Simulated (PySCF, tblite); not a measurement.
# C₄H₁₀AsN: geometry, infrared bands and NMR shifts

What infrared bands and NMR shifts should C₄H₁₀AsN (`C/N=C\CC[AsH2]`) show?

Computed with tblite 0.8.0 and PySCF 2.14.0, with density-fitted response routines of our own, on a single molecule in the gas phase. Atoms count from 0, in the outputs and in this text.

## (1) Starting geometry

16 atoms, charge 0, multiplicity 1; geometry from: force field or distance geometry start.

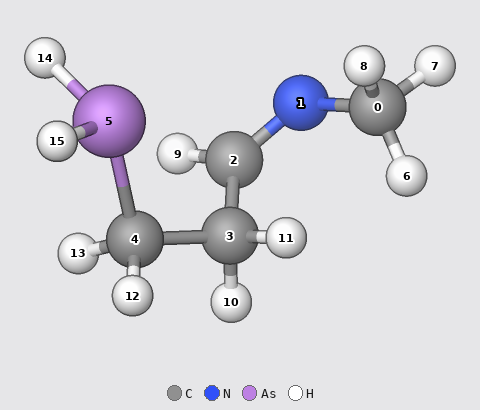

As it starts; carbon grey, nitrogen blue, arsenic purple, hydrogen white, atoms numbered.

## (2) Geometry optimisation with GFN2-xTB

Job settings and geometry (Å):

```
{"job": {"kind": "relax", "xc": "GFN2-xTB", "basis": "xTB"}, "charge": 0, "multiplicity": 1}
C      2.288500     0.254100     0.639000
N      1.580500     1.028300    -0.347700
C      0.553300     0.610400    -0.951100
C     -0.002000    -0.720900    -0.671500
C     -1.506300    -0.652500    -0.409000
As    -1.876700     0.525800     1.110800
H      2.462200    -0.786500     0.382700
H      3.316000     0.727100     0.685300
H      1.896400     0.415200     1.684800
H      0.047600     1.236900    -1.687000
H      0.060500    -1.286200    -1.645900
H      0.501600    -1.301000     0.111300
H     -1.921700    -1.660100    -0.164200
H     -2.053800    -0.270100    -1.302500
H     -2.295900     1.956600     0.613200
H     -3.057900    -0.068200     1.940400
```

Started as:

```sh
$ OMP_NUM_THREADS=1 python probes_run.py task.json out
```

One launch serves the whole session: the jobs run in the order shown.

Log:

```text
step      E/eV     max force
  0    -513.51600    2.934
  1    -513.85473    2.180
  2    -514.11453    1.428
  3    -514.26255    1.103
  4    -514.36228    0.794
  5    -514.42343    0.588
  6    -514.46981    0.578
  7    -514.50467    0.421
  8    -514.52256    0.323
  9    -514.53125    0.216
 10    -514.53562    0.169
 11    -514.53946    0.194
 12    -514.54266    0.240
 13    -514.54644    0.213
 14    -514.55037    0.167
 15    -514.55353    0.133
 16    -514.55535    0.094
 17    -514.55650    0.089
 18    -514.55750    0.079
 19    -514.55842    0.068
 20    -514.55934    0.082
 21    -514.56038    0.089
 22    -514.56154    0.110
 23    -514.56268    0.106
 24    -514.56373    0.071
 25    -514.56480    0.096
 26    -514.56592    0.088
 27    -514.56691    0.093
 28    -514.56774    0.095
 29    -514.56864    0.087
 30    -514.56977    0.099
 31    -514.57115    0.102
 32    -514.57257    0.099
 33    -514.57387    0.084
 34    -514.57520    0.099
 35    -514.57703    0.127
 36    -514.57969    0.152
 37    -514.58262    0.137
 38    -514.58532    0.118
 39    -514.58848    0.140
 40    -514.58978    0.214
 41    -514.59277    0.134
 42    -514.59436    0.077
 43    -514.59731    0.087
 44    -514.59888    0.118
 45    -514.60132    0.109
 46    -514.60383    0.096
 47    -514.60615    0.091
 48    -514.60782    0.105
 49    -514.60870    0.107
 50    -514.61029    0.081
 51    -514.61147    0.085
 52    -514.61225    0.085
 53    -514.61284    0.073
 54    -514.61344    0.052
 55    -514.61385    0.043
 56    -514.61414    0.037
 57    -514.61436    0.039
 58    -514.61461    0.041
 59    -514.61484    0.034
 60    -514.61505    0.033
 61    -514.61529    0.039
 62    -514.61562    0.047
 63    -514.61612    0.065
 64    -514.61673    0.071
 65    -514.61725    0.052
 66    -514.61756    0.033
 67    -514.61778    0.036
 68    -514.61805    0.044
 69    -514.61840    0.049
 70    -514.61888    0.073
 71    -514.61953    0.086
 72    -514.62039    0.086
 73    -514.62142    0.086
 74    -514.62246    0.081
 75    -514.62342    0.089
 76    -514.62443    0.094
 77    -514.62565    0.085
 78    -514.62692    0.108
 79    -514.62801    0.090
 80    -514.62882    0.060
 81    -514.62896    0.095
 82    -514.62972    0.081
 83    -514.63014    0.052
 84    -514.63089    0.040
 85    -514.63117    0.043
 86    -514.63139    0.041
 87    -514.63163    0.037
 88    -514.63197    0.032
 89    -514.63218    0.041
 90    -514.63241    0.047
 91    -514.63267    0.043
 92    -514.63299    0.040
 93    -514.63334    0.053
 94    -514.63370    0.058
 95    -514.63397    0.043
 96    -514.63414    0.026
 97    -514.63424    0.019
 98    -514.63430    0.016
 99    -514.63434    0.012
100    -514.63437    0.009
```

The steps of the relaxation: (not every step is listed)

```
step  energy from step 0 (eV)  largest force (eV/Å)
   0                   0.0000                2.9338
   1                  -0.3387                2.1801
   2                  -0.5985                1.4282
   3                  -0.7466                1.1030
   4                  -0.8463                0.7943
   5                  -0.9074                0.5883
   6                  -0.9538                0.5782
   7                  -0.9887                0.4212
   8                  -1.0066                0.3235
  16                  -1.0394                0.0938
  24                  -1.0477                0.0711
  32                  -1.0566                0.0986
  40                  -1.0738                0.2142
  48                  -1.0918                0.1048
  56                  -1.0981                0.0368
  64                  -1.1007                0.0706
  72                  -1.1044                0.0860
  80                  -1.1128                0.0599
  88                  -1.1160                0.0324
  95                  -1.1180                0.0426
  96                  -1.1181                0.0261
  97                  -1.1182                0.0191
  98                  -1.1183                0.0162
  99                  -1.1183                0.0123
 100                  -1.1184                0.0091
```

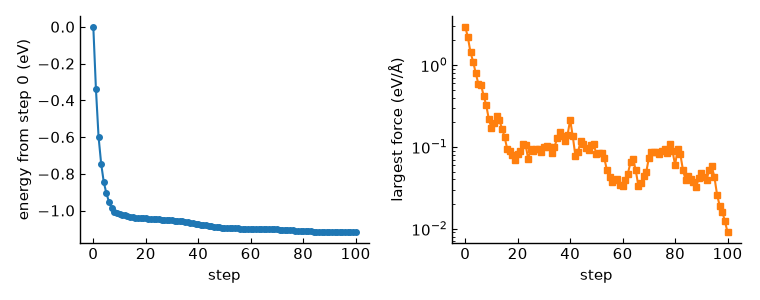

Energy and force, step by step.

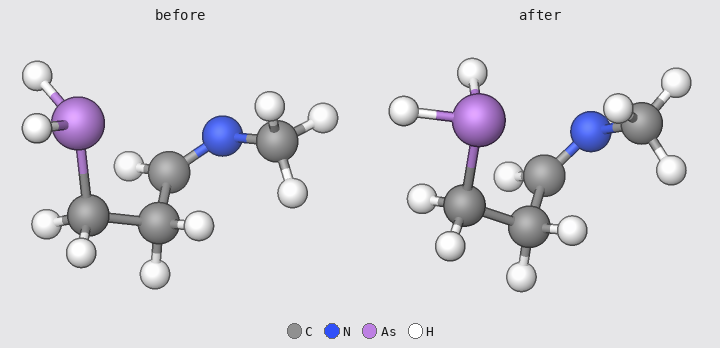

Before and after, at one scale.

Close pairs (by a distance rule), those that changed most:

| bond | before (Å) | after (Å) | change (Å) |
| --- | --- | --- | --- |
| As5–H14 | 1.572 | 1.499 | -0.073 |
| As5–H15 | 1.561 | 1.501 | -0.059 |
| C0–H7 | 1.132 | 1.089 | -0.043 |
| C3–H10 | 1.128 | 1.095 | -0.033 |
| C2–C3 | 1.469 | 1.502 | +0.033 |
| C4–As5 | 1.958 | 1.991 | +0.032 |
| C0–H8 | 1.128 | 1.099 | -0.029 |
| C4–H13 | 1.115 | 1.093 | -0.023 |

The end geometry stands in the next job.

## (3) Vibrational analysis with GFN2-xTB

Job settings and geometry (Å):

```
{"job": {"kind": "ir", "xc": "GFN2-xTB", "basis": "xTB"}, "charge": 0, "multiplicity": 1}
C      2.099576     0.469559     0.695711
N      1.473546     1.038190    -0.465458
C      0.559196     0.449138    -1.092844
C     -0.090234    -0.878474    -0.822568
C     -1.514113    -0.662468    -0.301967
As    -1.527309     0.163567     1.509122
H      2.572256    -0.491764     0.476167
H      2.865040     1.169828     1.028082
H      1.375994     0.323726     1.510321
H      0.162985     0.986310    -1.951501
H     -0.121685    -1.444761    -1.759004
H      0.486605    -1.451307    -0.091732
H     -2.022665    -1.630123    -0.230881
H     -2.077674    -0.042636    -1.003928
H     -1.249868     1.553374     1.020299
H     -2.999249     0.456786     1.468770
```

Log:

```text
mode    cm-1     km/mol
  1      46.8      0.25
  2      79.0      0.64
  3      85.4      2.42
  4     170.3      1.82
  5     197.4      0.27
  6     268.9      1.05
  7     297.3      1.61
  8     503.2      5.34
  9     541.6     38.96
 10     580.4      8.54
 11     659.4      3.99
 12     735.3     54.35
 13     826.1     45.81
 14     852.8     18.30
 15     922.8      7.60
 16     989.1      7.12
 17    1019.8    135.45
 18    1029.2     17.49
 19    1056.0     11.68
 20    1077.4      0.29
 21    1116.9      6.46
 22    1152.9      9.47
 23    1155.3      4.57
 24    1250.6      7.90
 25    1294.6      0.91
 26    1341.2     13.54
 27    1375.7      3.78
 28    1447.7      2.79
 29    1453.6      0.50
 30    1476.3      1.91
 31    1482.1      2.42
 32    1745.7     92.02
 33    1933.3    809.76
 34    1953.0    601.68
 35    2868.9     59.28
 36    2911.8     57.13
 37    2935.9     40.32
 38    2942.5     37.08
 39    2945.4     26.84
 40    2963.8     25.60
 41    2990.1     71.04
 42    3013.2     26.36
```

The strongest bands and the atoms that carry them (share of the mass-weighted mode):

```
cm⁻¹  km/mol               atoms
 735    54.4            H15 85 %
1020   135.4  H14 50 %, H15 48 %
1746    92.0    C2 53 %, N1 44 %
1933   809.8            H15 94 %
1953   601.7            H14 94 %
2869    59.3             H8 93 %
2912    57.1            H12 87 %
2990    71.0             H9 88 %
```

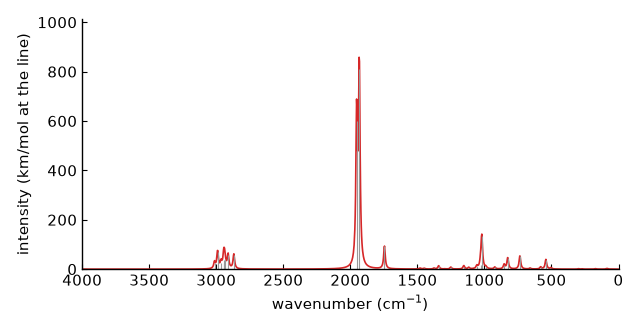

The infrared spectrum from these modes, unscaled. Lines are broadened to a width of 14 cm⁻¹ (Lorentzian).

## (4) Shielding tensors: PBE0/pcSseg-1

Settings changed since step 3:

```diff
@@ -1,2 +1,2 @@
-{"job": {"kind": "ir", "xc": "GFN2-xTB", "basis": "xTB"}, "charge": 0, "multiplicity": 1}
+{"job": {"kind": "nmr", "xc": "PBE0", "basis": "pcSseg-1"}, "charge": 0, "multiplicity": 1}
 C      2.099576     0.469559     0.695711
```

With the program's defaults for keys left out, this is: GIAO PBE0/pcSseg-1 NMR shielding, non-relativistic, gas phase.

Log:

```text
coarse grid: 57896 points
cycle   1  E = -2448.1889705619  dE = -3.242e-01  |g| = 7.485e-01  |ddm| = 3.528e+00
cycle   2  E = -2448.1693482897  dE =  1.962e-02  |g| = 6.663e-01  |ddm| = 8.969e-01
cycle   3  E = -2448.2241222893  dE = -5.477e-02  |g| = 2.246e-01  |ddm| = 6.447e-01
cycle   4  E = -2448.2339988362  dE = -9.877e-03  |g| = 7.188e-02  |ddm| = 1.867e-01
cycle   5  E = -2448.2349301818  dE = -9.313e-04  |g| = 1.444e-02  |ddm| = 6.609e-02
cycle   6  E = -2448.2349860089  dE = -5.583e-05  |g| = 3.757e-03  |ddm| = 1.714e-02
cycle   7  E = -2448.2349892385  dE = -3.230e-06  |g| = 7.220e-04  |ddm| = 3.788e-03
final grid: 122624 points
cycle   8  E = -2448.2349616990  dE = -2.385e-08  |g| = 8.533e-04  |ddm| = 2.435e-03
cycle   9  E = -2448.2349615505  dE =  1.485e-07  |g| = 1.215e-03  |ddm| = 1.793e-03
cycle  10  E = -2448.2349618619  dE = -3.114e-07  |g| = 2.113e-04  |ddm| = 9.792e-04
cycle  11  E = -2448.2349618720  dE = -1.005e-08  |g| = 2.552e-05  |ddm| = 1.898e-04
cycle  12  E = -2448.2349618721  dE = -1.446e-10  |g| = 7.260e-06  |ddm| = 3.456e-05
converged SCF energy = -2448.2349618721

GIAO shielding tensors (ppm)
atom      isotropic    diamagn.    paramagn.     s11        s22        s33       span
  0 C      147.257     249.428    -102.171    129.710    138.057    174.003     44.294
  1 N     -114.518     326.630    -441.148   -492.412   -129.538    278.397    770.809
  2 C       15.430     253.994    -238.563    -99.344     31.302    114.334    213.678
  3 C      155.187     251.767     -96.579    132.433    157.390    175.738     43.304
  4 C      170.422     248.587     -78.165    151.221    175.075    184.970     33.749
  5 As    1744.112    2875.505   -1131.392   1616.167   1668.689   1947.480    331.313
  6 H       28.539      30.067      -1.528     24.978     27.483     33.157      8.179
  7 H       27.512      28.726      -1.214     23.999     26.452     32.085      8.086
  8 H       28.239      31.011      -2.772     22.671     29.541     32.504      9.833
  9 H       23.980      31.257      -7.276     21.053     23.269     27.620      6.568
 10 H       29.583      30.646      -1.063     24.991     26.703     37.054     12.064
 11 H       29.132      32.544      -3.412     26.410     27.997     32.989      6.580
 12 H       30.177      30.142       0.036     24.148     28.558     37.827     13.679
 13 H       29.415      31.003      -1.588     23.119     28.361     36.766     13.647
 14 H       28.728      29.994      -1.266     21.391     25.791     39.002     17.610
 15 H       28.752      29.085      -0.333     21.063     23.970     41.221     20.158
```

Wall time 46 s (1 thread of Arm Neoverse N1, shared host); peak memory 0.84 GiB.

Shifts follow as δ = σ(reference) − σ, with reference shieldings (ppm) from runs at the same level and on the same kind of geometry: ¹H TMS 31.72, ¹³C TMS 186.9, ¹⁵N NH3 267.7, ⁷⁵As AsH3 1989. The references are single molecules in the gas phase, so shifts against H2O, NH3, PH3, H3PO4 or CFCl3 are not on the usual liquid scales and can be off by tens of ppm. Shifts against hydride references such as AlH4− lie on their own scale. Atoms listed in one row are averaged.

| atoms | environment | σ (ppm) | δ (ppm) |
| --- | --- | --- | --- |
| C2 | C=N carbon | 15.4 | 171.5 |
| C0 | methyl carbon bonded to N | 147.3 | 39.7 |
| C3 | sp3 CH2 | 155.2 | 31.7 |
| C4 | sp3 CH2 bonded to As | 170.4 | 16.5 |
| H9 | hydrogen on a C=N carbon | 23.98 | 7.74 |
| H6, H7, H8 | hydrogen on a methyl carbon bonded to N | 28.10 | 3.62 |
| H14, H15 | hydrogen on an arsenic bonded to C | 28.74 | 2.98 |
| H10, H11 | hydrogen on an sp3 CH2 | 29.36 | 2.36 |
| H12, H13 | hydrogen on an sp3 CH2 bonded to As | 29.80 | 1.92 |
| N1 | imine nitrogen | -114.5 | 382.2 |
| As5 | arsenic bonded to C, 2 H | 1744 | 245 |

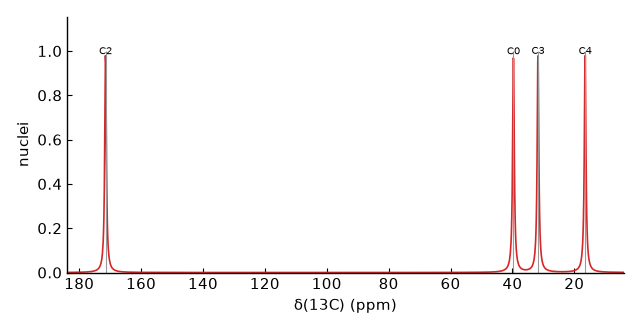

¹³C lines at the computed shifts, without couplings. Lines are broadened to a width of 0.62 ppm (Lorentzian).

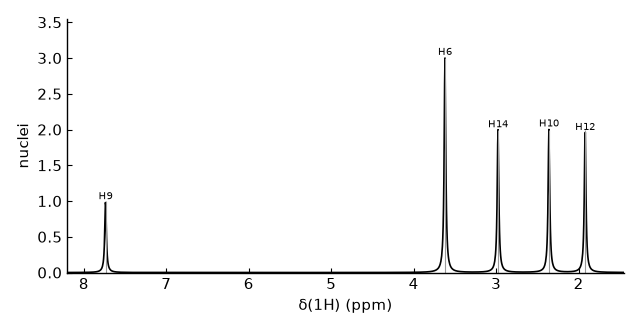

¹H lines at the computed shifts, without couplings. Lines are broadened to a width of 0.02 ppm (Lorentzian).

Charges from the same density, by scheme (e):

```
atoms  Mulliken    IAO  Hirshfeld  ESP fit
   C0     -0.14  -0.32      -0.08     0.42
   N1     -0.41  -0.27      -0.16    -0.65
   C2      0.05   0.02       0.04     0.31
   C3     -0.23  -0.30      -0.08    -0.02
   C4     -0.38  -0.42      -0.11    -0.21
  As5     -0.04   0.19       0.13    -0.14
```

Mulliken charges:

C0 -0.14; N1 -0.41; C2 0.05; C3 -0.23; C4 -0.38; As5 -0.04; H6 0.11; H7 0.13; H8 0.12; H9 0.10; H10 0.14; H11 0.13; H12 0.15; H13 0.15; H14 0.06; H15 0.05

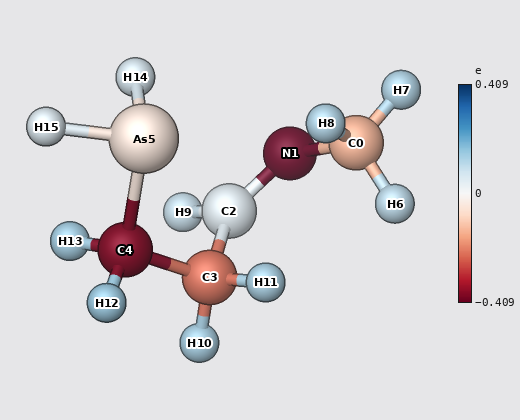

Mulliken charges, as colours on the atoms.

Mayer bond orders: C0–N1 0.97, N1–C2 2.01, C2–C3 0.99, C3–C4 1.01, C4–As5 1.00.

## (5) Summary of results

| quantity | value |
| --- | --- |
| strongest single infrared mode (GFN2-xTB) | 1933 cm⁻¹, 810 km/mol |
| zero-point energy (GFN2-xTB) | 79.6 kcal/mol |
| ¹³C shifts against TMS (PBE0/pcSseg-1) | 171.5, 39.7, 31.7, 16.5 ppm |
| ¹H shifts against TMS (PBE0/pcSseg-1, means over atoms taken as alike) | 7.74, 3.62, 2.98, 2.36, 1.92 ppm |
| ¹⁵N shifts against NH3 (PBE0/pcSseg-1) | 382.2 ppm |
| ⁷⁵As shifts against AsH3 (PBE0/pcSseg-1) | 245 ppm |

In words: Over 100 steps the energy fell by 1.118 eV; of the close pairs, As5–H14 changed most, 1.572 to 1.499 Å. No mode is imaginary among the 42: a minimum at this level. The strongest single mode, at 1933 cm⁻¹, moves mainly H15. Unscaled tight-binding wavenumbers are off by several per cent, some by more. Its intensities can rank the bands wrongly. At PBE0/pcSseg-1: Shielding is most anisotropic at N1 (span 771 ppm, paramagnetic term -441 ppm). Spin-orbit coupling is left out, which matters for shieldings and couplings at and beside the heavy atoms.
